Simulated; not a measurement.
# Sensitivity of the G0W0 gap of ZrSe2 (2H monolayer)

Aim: change settings of a G0W0 run on ZrSe2 (2H monolayer) and see what moves.

Program: an electronic-structure code. Level of theory: G0W0 on PBE, plane waves, PAW; PAW set soft_1. Results are calculated unless marked as measured.

In doubt: GW ran without a cut-off Coulomb interaction for the vacuum (step 4), so the values of those runs are not to be relied on.

### 1. Starting point

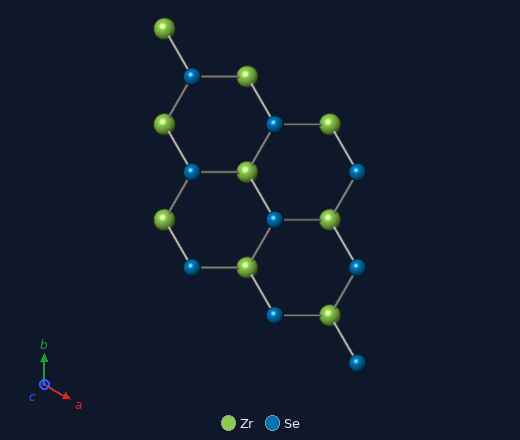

Start, viewed from above; zirconium green, selenium blue. 3×3×1 cells are drawn.

The cell holds 3 atoms: 1 Zr and 2 Se. Its edges and angles: a = 3.706 Å, b = 3.706 Å, c = 29.900 Å, α = 90.0°, β = 90.0°, γ = 120.0°. Vacuum lies along c.

The structure was relaxed with PBE. The runs that relaxed it are not among those shown. The Coulomb interaction is cut off across the vacuum.

### 2. The base run: 3×3×1 mesh, 320 empty bands, screening to 54 eV, PAW set soft_1 files

Now the one-shot GW correction: screening in the RPA, then the self-energy of the levels asked for. This step takes PAW set soft_1 files.

input.yaml

```yaml
crystal:
  lattice:
    - [3.706453634, 0.0, 0.0]
    - [-1.853226817, 3.209883005, 0.0]
    - [0.0, 0.0, 29.9]
  atoms:
    - { symbol: Zr, position: [0.3333333333, 0.6666666667, 0.5] }
    - { symbol: Se, position: [0.6666666667, 0.3333333333, 0.5564375631] }
    - { symbol: Se, position: [0.6666666667, 0.3333333333, 0.4435624369] }
  periodic: [true, true, false]
kpoints:
  mp_grid: { grid: [3, 3, 1] }
hamiltonian:
  xc: pbe
  pseudopotentials: { kind: paw, paw: { folder: soft_1 } }
scf:
  occupations: { method: fixed }
gw:
  n_empty_bands: 320
  ecut_chi: 54.0
  qp_bands: [v2, c2]
  qp_kpoints: band_edges
  screening: { model: contour_deformation }
```

Command:

```sh
$ dft run input.yaml --threads 4 --pin off --max-ram 17510MiB --backend cpu --events-out ev --progress --plain --runs-dir out
```

Numbers of over 12 decimals in the logs are rounded to 6 here.

The log of the run:

```text
Engine: dft, aarch64-unknown-linux-gnu
Pseudopotentials: kind: paw
Pseudopotential: Zr, paw, valence charge 12, recommended cutoff 420 eV (normal), soft_1/Zr.paw
Pseudopotential: Se, paw, valence charge 16, recommended cutoff 420 eV (normal), soft_1/Se.paw
Functional definition: PBE
  parameter kappa = 0.804
  parameter beta = 0.066725
  exchange = pbe_x(kappa = kappa, mu = beta*pi^2/3)
  correlation = pbe_c(beta = beta)
Crystal: 3 atoms, lattice volume = 355.729 Å³
Basis set: ecut = 420 eV, 6999 PW (Γ)
Bands: 27, of which v1, the nominal top of the filled ones, is band 22 counted from 1 (21 counted from 0)
Symmetry: 12 space group operations
Space group: P-6m2 (ITA 187), of the structure as read, at distance tolerance 7.1e-5 Å
k-points: 3 of 9 (time reversal used)
Non-local potential: Zr, projectors of the file, l = 0: 3, l = 1: 2, l = 2: 2, l = 3: 1
Non-local potential: Se, projectors of the file, l = 0: 2, l = 1: 2, l = 2: 3, l = 3: 1
PAW form: soft (Blöchl's): semilocal exchange-correlation on the pseudo side does not see the compensation charge
PAW one-centre angular grid: Zr, 590 points (default); XC on 64 Gauss nodes
PAW one-centre angular grid: Se, 590 points (default); XC on 64 Gauss nodes
Initial density: superposition of atomic densities (neutral atoms: chi_scale 0, normalization atom)
Initial wavefunctions: pseudopotential atomic-orbital guess
Functional: x = pbe(κ = 0.804, μ = 0.219515), c = pbe(β = 0.066725)
SCF iter   1: F=—  HF=-15126.089500 eV  |F-HF|=—  |Δ(HF+E_count)|=         —  Δρ=1.80e-2  dr2=1.84e0  ethr=3.10e-3  ⟨swp⟩=6.7  Hψ=344  notcnv=0  defer=9
preconditioner: auto → Resta (q_TF=auto, 1.926 Å⁻¹)  ε∞=1.9  [insulator: Δε(μ)=1.532 eV  Ē_g=8.161 eV  n_scr=18 (ndim 8)  ℏωp=7.9 eV  f_vac=0.757  ε∞_Penn≈1.9  vacuum switching on, ρ_ref=4.8e-3 e/Å³]
SCF iter   2: F=—  HF=-15125.688418 eV  |F-HF|=—  |Δ(HF+E_count)|=   4.01e-1  Δρ=9.19e-3  dr2=6.14e-1  ethr=3.10e-3  ⟨swp⟩=4.7  Hψ=197  notcnv=0  defer=8
SCF iter   3: F=—  HF=-15125.642039 eV  |F-HF|=—  |Δ(HF+E_count)|=   4.64e-2  Δρ=5.92e-3  dr2=2.82e-1  ethr=1.40e-3  ⟨swp⟩=3.7  Hψ=125  notcnv=0  defer=7
SCF iter   4: F=—  HF=-15125.604415 eV  |F-HF|=—  |Δ(HF+E_count)|=   3.76e-2  Δρ=2.03e-3  dr2=1.08e-2  ethr=6.41e-4  ⟨swp⟩=3.0  Hψ=136  notcnv=0  defer=8
SCF iter   5: F=—  HF=-15125.604735 eV  |F-HF|=—  |Δ(HF+E_count)|=   3.20e-4  Δρ=2.73e-4  dr2=5.34e-4  ethr=2.45e-5  ⟨swp⟩=3.0  Hψ=139  notcnv=0  defer=8
SCF iter   6: F=—  HF=-15125.604839 eV  |F-HF|=—  |Δ(HF+E_count)|=   1.04e-4  Δρ=1.13e-4  dr2=2.46e-5  ethr=1.21e-6  ⟨swp⟩=3.0  Hψ=161  notcnv=0  defer=8
SCF iter   7: F=—  HF=-15125.604852 eV  |F-HF|=—  |Δ(HF+E_count)|=   1.32e-5  Δρ=2.53e-5  dr2=1.24e-6  ethr=5.59e-8  ⟨swp⟩=4.0  Hψ=182  notcnv=0  defer=8
SCF iter   8: F=—  HF=-15125.604851 eV  |F-HF|=—  |Δ(HF+E_count)|=   5.25e-7  Δρ=8.41e-6  dr2=1.56e-7  ethr=2.83e-9  ⟨swp⟩=2.7  Hψ=159  notcnv=0  defer=8
SCF iter   9: F=-15125.604851 eV  HF=-15125.604851 eV  |F-HF|=1.55e-8  |Δ(HF+E_count)|=   1.94e-8  Δρ=2.46e-6  dr2=1.64e-8  ethr=2.27e-10  ⟨swp⟩=14.3  Hψ=385  notcnv=0
SCF 1 converged in 9 iterations: F = -15125.604851 eV  dr2 = 1.64e-8
[...]
NSCF: frozen V_eff on 3 k-points
G₀W₀ screening: q 1/3
[... further progress lines ...]
NSCF: frozen V_eff on 1 k-points
SCF converged after 9 iterations
Free energy (F): -15125.604851 eV
Harris-Foulkes:  -15125.604851 eV  (|F-HF|=1.55e-8)
Internal energy: -15125.604851 eV  (E = F + TS)
E sigma→0 (E₀):  -15125.604851 eV
Fermi energy:    -6.578020 eV
--- Per-component energies (eV) ---
  E_band       = -1525.966211
  E_kinetic    = 537.381169
  E_local      = -90395.445076  (includes V_loc(G=0)·N_el)
  E_nonlocal   = -635.317409
  E_hartree    = 44900.901503
  E_xc         = -325.513557
  E_vxc        = -364.222875  (∫ρ·V_xc dr)
  E_paw        = -7223.657957  (= ΣΔE_a)
  E_vpaw       = -470.180798  (= ΣTr[D̂ρ^β])
  E_aug_tail   = -0.000766  (compensation charges beyond the density's cutoff)
  E_ewald      = 38016.047242
  E_smearing   = -0.000000  (= −TS)
  E_closure    = -0.000000  (closes the sum)
  Σ components = -15125.604851   (vs F -15125.604851, Δ=0.00e0)
--- Band table (eV) ---
  k-point 0: bands = [... 18 lower, -7.4616, -6.6626, -6.5780, -6.5780, -4.2592, -2.7292, -2.7292, -2.5941, ... 1 higher]
  k-point 1: bands = [... 18 lower, -8.6278, -7.6062, -6.8636, -6.6205, -5.4331, -2.8595, -2.5764, -2.2216, ... 1 higher]
  k-point 2: bands = [... 18 lower, -8.7458, -8.5339, -7.7905, -6.8956, -4.7609, -3.4701, -1.7533, -1.7367, ... 1 higher]
--- G₀W₀: contour deformation, 7 samples at zero and on the imaginary axis and 1 off it, 9 q-points, 320 empty bands' worth ---
  eigenvalues of the whole cell's RPA ε∞ on this k-mesh (on a slab, of 1 + 4πα/V) = 1.1790, 3.7373, 3.7373; static W/v taken at q = 0 is 0.461356
  bands read: the sum over 342 bands ends inside a degenerate multiplet in 1 slot, whose members it reads at an even weight; the widest, k=0: bands 342 to 343 (counted from 1) at 1/2 each
  gw.qp_kpoints: band_edges: 3 of 3 stored k-points solved, in 1 pass; an edge of the gap read off the rows below is read off those points alone
    ik  band        ε_KS         Σx   Σc(E_QP)       V_xc       Z   E_QP_lin       E_QP  E_QP is
     0    21     -6.5780   -17.8056     1.8037   -15.8796  0.6805    -6.7013    -6.7004  root
     0    22     -6.5780   -17.8056     1.8037   -15.8796  0.6805    -6.7013    -6.7004  root
     0    23     -4.2592    -9.5400    -4.8298   -14.9314  0.6721    -3.6685    -3.6976  root
     0    24     -2.7292   -11.6810    -4.1057   -16.5203  0.6869    -1.9428    -1.9957  root
     1    21     -6.8636   -17.5148     2.0675   -15.1847  0.6772    -7.1314    -7.1262  root
     1    22     -6.6205   -16.9408     2.1153   -14.5546  0.6814    -6.8966    -6.8913  root
     1    23     -5.4331    -8.9811    -4.3646   -13.8658  0.6891    -4.8912    -4.9129  root
     1    24     -2.8595   -11.0095    -5.2542   -17.0450  0.7025    -1.9834    -2.0782  root
     2    21     -7.7905   -16.8614     2.5906   -13.8849  0.6179    -8.1409    -8.1764  root
     2    22     -6.8956   -17.5798     2.2000   -15.1447  0.6721    -7.1348    -7.1307  root
     2    23     -4.7609    -9.9171    -4.5712   -15.1180  0.6796    -4.0950    -4.1312  root
     2    24     -3.4701    -9.6855    -5.7144   -16.1336  0.7261    -2.6560    -2.7364  root
```

Run time: 29 s. Hardware: 4 threads of Arm Neoverse V2, shared host; peak memory 2.3 GiB.

In the SCF lines HF is the Harris–Foulkes energy and dr2 the Hartree energy of the density residual, in eV; the loop may stop once dr2 is under the threshold and the program's other checks hold. Hψ counts applications of the Hamiltonian.

This step gave:

- bands summed: 342
- plane waves in the screening matrix: 311
- q-points in the mesh: 9
- G0W0 gap on the mesh: 1.787 eV
- k of the valence top: 0, 0, 0
- k of the conduction bottom: 0, 0.3333, 0
- starting gap on the mesh: 1.145 eV
- Z at the valence top: 0.6805
- Z at the conduction bottom: 0.6891
- least direct G0W0 gap on the computed points: 1.978 eV

The gap on the mesh goes from 1.14 eV to 1.79 eV, a correction of +0.64 eV. Between the two edge states, bare exchange in place of the xc potential would open the gap by 6.81 eV, and correlation takes back 6.17 eV.

### 3. Variant: taller cell

The cell differs from the one that the last finished run ended in (c 29.900 → 41.900 Å).

input.yaml, the sections that differ from step 2:

```yaml
crystal:
  lattice:
    - [3.706453634, 0.0, 0.0]
    - [-1.853226817, 3.209883005, 0.0]
    - [0.0, 0.0, 41.9]
  atoms:
    - { symbol: Zr, position: [0.3333333333, 0.6666666667, 0.5] }
    - { symbol: Se, position: [0.6666666667, 0.3333333333, 0.5402740605] }
    - { symbol: Se, position: [0.6666666667, 0.3333333333, 0.4597259395] }
  periodic: [true, true, false]
gw:
  n_empty_bands: 449
  ecut_chi: 54.0
  qp_bands: [v2, c2]
  qp_kpoints: band_edges
  screening: { model: contour_deformation }
# kpoints, hamiltonian, scf: as in step 2
```

The log of the run:

```text
[...]
Crystal: 3 atoms, lattice volume = 498.496 Å³
Basis set: ecut = 420 eV, 9765 PW (Γ)
Bands: 27, of which v1, the nominal top of the filled ones, is band 22 counted from 1 (21 counted from 0)
Symmetry: 12 space group operations
[...]
k-points: 3 of 9 (time reversal used)
[...]
SCF iter   1: F=—  HF=-15126.084475 eV  |F-HF|=—  |Δ(HF+E_count)|=         —  Δρ=1.52e-2  dr2=1.84e0  ethr=3.10e-3  ⟨swp⟩=7.0  Hψ=356  notcnv=0  defer=9
[...]
SCF iter   9: F=-15125.604850 eV  HF=-15125.604850 eV  |F-HF|=9.81e-9  |Δ(HF+E_count)|=   5.37e-8  Δρ=2.28e-6  dr2=2.92e-8  ethr=2.27e-10  ⟨swp⟩=14.7  Hψ=367  notcnv=0
SCF 1 converged in 9 iterations: F = -15125.604850 eV  dr2 = 2.92e-8
[...]
NSCF: frozen V_eff on 3 k-points
G₀W₀ screening: q 1/3
[... further progress lines ...]
[...]
SCF converged after 9 iterations
Free energy (F): -15125.604850 eV
[...]
Internal energy: -15125.604850 eV  (E = F + TS)
E sigma→0 (E₀):  -15125.604850 eV
Fermi energy:    -6.578075 eV
[...]
--- Band table (eV) ---
  k-point 0: bands = [... 18 lower, -7.4616, -6.6627, -6.5781, -6.5781, -4.2592, -2.7292, -2.7292, -2.5942, ... 1 higher]
  k-point 1: bands = [... 18 lower, -8.6279, -7.6062, -6.8637, -6.6206, -5.4331, -2.8596, -2.5764, -2.2217, ... 1 higher]
  k-point 2: bands = [... 18 lower, -8.7459, -8.5340, -7.7906, -6.8957, -4.7609, -3.4701, -1.7533, -1.7368, ... 1 higher]
[...]
0    21     -6.5781   -17.8057     1.7990   -15.8796  0.6804    -6.7061    -6.7051  root
     0    22     -6.5781   -17.8057     1.7990   -15.8796  0.6804    -6.7061    -6.7051  root
     0    23     -4.2592    -9.5400    -4.8300   -14.9314  0.6720    -3.6687    -3.6978  root
     0    24     -2.7292   -11.6810    -4.1093   -16.5204  0.6868    -1.9471    -1.9992  root
     1    21     -6.8637   -17.5149     2.0631   -15.1847  0.6771    -7.1362    -7.1307  root
     1    22     -6.6206   -16.9409     2.1116   -14.5547  0.6812    -6.9005    -6.8951  root
     1    23     -5.4331    -8.9811    -4.3658   -13.8659  0.6890    -4.8925    -4.9141  root
     1    24     -2.8596   -11.0095    -5.2578   -17.0450  0.7025    -1.9881    -2.0818  root
     2    21     -7.7906   -16.8615     2.5869   -13.8849  0.6180    -8.1444    -8.1802  root
     2    22     -6.8957   -17.5798     2.1961   -15.1447  0.6719    -7.1388    -7.1347  root
     2    23     -4.7609    -9.9170    -4.5745   -15.1180  0.6795    -4.0988    -4.1345  root
     2    24     -3.4701    -9.6854    -5.7145   -16.1336  0.7261    -2.6559    -2.7365  root
```

It took 68 s on 4 threads; peak memory 3.9 GiB; 4.4 min of CPU time.

The G0W0 gap on the mesh is 1.791 eV.

Against the base:

```
        setting  base  variant
    empty bands   320      449
cell height (Å)  29.9     41.9
```

```
                                    quantity  variant   base
                    starting gap on the mesh    1.145  1.145
                        G0W0 gap on the mesh    1.791  1.787
least direct G0W0 gap on the computed points    1.981  1.978
                        Z at the valence top    0.680  0.681
                  Z at the conduction bottom    0.689  0.689
```

### 4. Variant: repeated sheets, Coulomb interaction not cut

The cell differs from the one that the last finished run ended in (c 41.900 → 27.400 Å).

input.yaml, the sections that differ from step 3:

```yaml
crystal:
  lattice:
    - [3.706453634, 0.0, 0.0]
    - [-1.853226817, 3.209883005, 0.0]
    - [0.0, 0.0, 27.4]
  atoms:
    - { symbol: Zr, position: [0.3333333333, 0.6666666667, 0.5] }
    - { symbol: Se, position: [0.6666666667, 0.3333333333, 0.5615869757] }
    - { symbol: Se, position: [0.6666666667, 0.3333333333, 0.4384130243] }
  periodic: [true, true, true]
gw:
  n_empty_bands: 293
  ecut_chi: 54.0
  qp_bands: [v2, c2]
  qp_kpoints: band_edges
  screening: { model: contour_deformation }
# kpoints, hamiltonian, scf: as in step 3
```

The log of the run:

```text
[...]
Crystal: 3 atoms, lattice volume = 325.986 Å³
Basis set: ecut = 420 eV, 6355 PW (Γ)
Bands: 27, of which v1, the nominal top of the filled ones, is band 22 counted from 1 (21 counted from 0)
Symmetry: 12 space group operations
[...]
k-points: 3 of 9 (time reversal used)
[...]
SCF iter   1: F=—  HF=-15126.078734 eV  |F-HF|=—  |Δ(HF+E_count)|=         —  Δρ=1.89e-2  dr2=1.85e0  ethr=3.10e-3  ⟨swp⟩=5.3  Hψ=305  notcnv=0  defer=6
[...]
SCF iter   8: F=-15125.604808 eV  HF=-15125.604808 eV  |F-HF|=1.41e-8  |Δ(HF+E_count)|=   4.76e-7  Δρ=2.79e-6  dr2=1.87e-8  ethr=2.27e-10  ⟨swp⟩=11.3  Hψ=450  notcnv=0
SCF 1 converged in 8 iterations: F = -15125.604808 eV  dr2 = 1.87e-8
[...]
G₀W₀ screening: q 1/3
[... further progress lines ...]
[...]
SCF converged after 8 iterations
Free energy (F): -15125.604808 eV
[...]
Internal energy: -15125.604808 eV  (E = F + TS)
E sigma→0 (E₀):  -15125.604808 eV
Fermi energy:    -3.219448 eV
[...]
--- Band table (eV) ---
  k-point 0: bands = [... 18 lower, -4.1030, -3.3040, -3.2194, -3.2194, -0.9006, 0.6294, 0.6294, 0.7645, ... 1 higher]
  k-point 1: bands = [... 18 lower, -5.2692, -4.2476, -3.5051, -3.2619, -2.0745, 0.4991, 0.7822, 1.1370, ... 1 higher]
  k-point 2: bands = [... 18 lower, -5.3873, -5.1753, -4.4319, -3.5370, -1.4023, -0.1115, 1.6054, 1.6219, ... 1 higher]
[...]
0    21     -3.2194   -17.8728     1.8734   -15.8796  0.6801    -3.3401    -3.3392  root
     0    22     -3.2194   -17.8728     1.8734   -15.8796  0.6801    -3.3401    -3.3392  root
     0    23     -0.9006    -9.4620    -4.8829   -14.9316  0.6714    -0.2825    -0.3139  root
     0    24      0.6294   -11.6477    -4.1390   -16.5203  0.6865     1.4140     1.3629  root
     1    21     -3.5051   -17.5623     2.1296   -15.1847  0.6768    -3.7576    -3.7530  root
     1    22     -3.2619   -17.0449     2.1992   -14.5547  0.6808    -3.5589    -3.5529  root
     1    23     -2.0745    -8.9432    -4.3999   -13.8659  0.6887    -1.5304    -1.5517  root
     1    24      0.4991   -10.9875    -5.2809   -17.0450  0.7027     1.3682     1.2756  root
     2    21     -4.4319   -16.9071     2.6516   -13.8849  0.6175    -4.7687    -4.8025  root
     2    22     -3.5370   -17.6592     2.2752   -15.1447  0.6716    -3.7803    -3.7762  root
     2    23     -1.4023    -9.9019    -4.5964   -15.1179  0.6793    -0.7488    -0.7827  root
     2    24     -0.1115    -9.6796    -5.7323   -16.1336  0.7278     0.6886     0.6101  root
```

It took 21 s on 4 threads; peak memory 2 GiB; 78 s of CPU time.

Against the base:

| setting | base | variant |
| --- | --- | --- |
| empty bands | 320 | 293 |
| cell height (Å) | 29.9 | 27.4 |
| Coulomb cut-off | across the vacuum | none |

```csv
quantity,variant,base
starting gap on the mesh,1.145,1.145
G0W0 gap on the mesh,1.787,1.787
least direct G0W0 gap on the computed points,2.001,1.978
Z at the valence top,0.680,0.681
Z at the conduction bottom,0.689,0.689
```

### 5. Outcome

| Quantity | Value |
| --- | --- |
| base | 1.79 eV, 29 s |
| taller cell | 1.79 eV, 68 s |
| repeated sheets, Coulomb interaction not cut | 1.79 eV, 21 s |

What this shows: Taller cell: the gap moves by +0.004 eV and the time by a factor of 2.3. The variant differs from the base in empty bands and cell height together, so the change can't be laid to one of them. Repeated sheets, Coulomb interaction not cut: the gap moves by +0.00 eV; such settings are too crude to quote. The variant differs from the base in empty bands, cell height and Coulomb cut-off together, so the change can't be laid to one of them. All runs here use a coarse mesh and modest cutoffs; they test settings and are not final values. Mesh or cutoff lie under what a gap needs, so these runs test behaviour and cost; their gaps are not to be quoted. The mesh in the plane is coarse for a sheet; gap and any exciton binding can still move on denser ones. The many-body steps are scalar-relativistic: spin-orbit coupling is not in them.

[Paths, hosts, dates, memory and timing lines, banners, echoed tables and standing remarks are left out of the program output.]

[Logs are printed without paths, hosts, clocks, repeated set-up lines and the standing remarks that a program may print on its own settings, such as how far it seeks lower states.]

[Runs of the session that timed out or met a known fault of the program may be left out.]

[Cells called generated may have been cut or substituted from an entry of the Crystallography Open Database or the Materials Project.]

[Hosts, paths, dates, database ids (printed as entryN), source tags and the programs' standing remarks are cut or masked in the printed files.]
